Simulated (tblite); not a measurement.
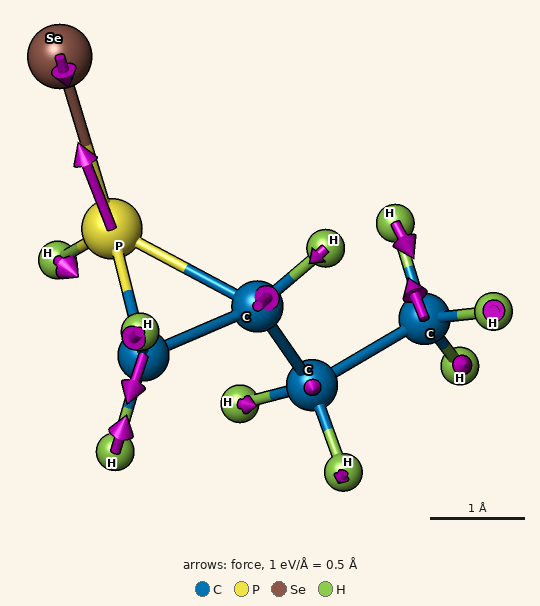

Starting geometry of C$_{4}$H$_{9}$PSe with the computed forces as purple arrows. A ball-and-stick model, seen at a tilt.

Computed with tblite, GFN2-xTB geometry optimisation, gas phase. 

Is this structure relaxed? If not, where do the atoms go?

Answer. It isn't relaxed: the largest force vector, on the P atom, is 2.11 eV/Å. The final displacements have little in common with the starting forces (cosine between the two patterns 0.19). The atom that moves furthest after the best rigid fit is an H atom (0.52 Å). By element the largest moves are H 0.52 Å, Se 0.33 Å, P 0.23 Å, C 0.20 Å. Near-neighbour distances that change, for instance: P–Se 2.146 → 2.086 Å, H–P 1.428 → 1.392 Å, C–H 1.124 → 1.090 Å, C–H 1.110 → 1.083 Å. Among the angles between lasting bonds that change: C–P–H 117.2° → 103.6°, C–P–H 116.8° → 104.9°, C–P–Se 115.1° → 125.1°. Among other motions, torsion angles change about C–C by about 25°. Over 81 geometry steps the energy falls by 0.379 eV. Cost: 0.47 s on 1 thread of Arm Neoverse V1, with other jobs on the host.
